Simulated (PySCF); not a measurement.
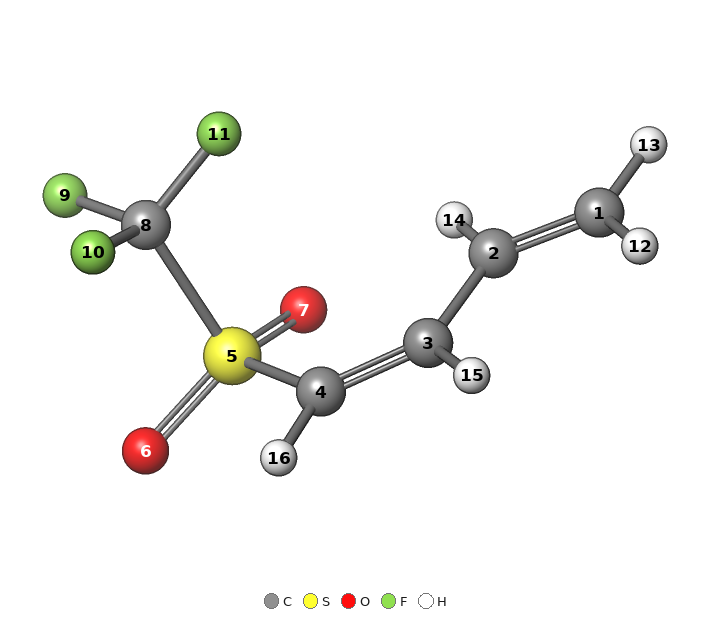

Atoms carry their numbers in the input. The computed structure is the end point of a PBE0-D3(BJ)/def2-SVP optimisation. No frequency run is at hand to confirm it as a minimum.

List the bonds and their lengths.

```tsv
bond	length (Å)	order
C1–C2	1.341	double
C1–H12	1.095	single
C1–H13	1.092	single
C2–C3	1.450	single
C2–H14	1.092	single
C3–C4	1.347	double
C3–H15	1.097	single
C4–S5	1.758	single
C4–H16	1.092	single
S5–O6	1.452	double
S5–O7	1.456	double
S5–C8	1.867	single
C8–F9	1.317	single
C8–F10	1.323	single
C8–F11	1.324	single
```

Run time: the PBE0-D3(BJ)/def2-SVP geometry optimisation behind this (16 atoms in its input) took 4 min (wall time) on one thread of Intel Xeon Platinum 8488C, with a peak memory of 0.87 GiB. The host was shared, so the time is rough.
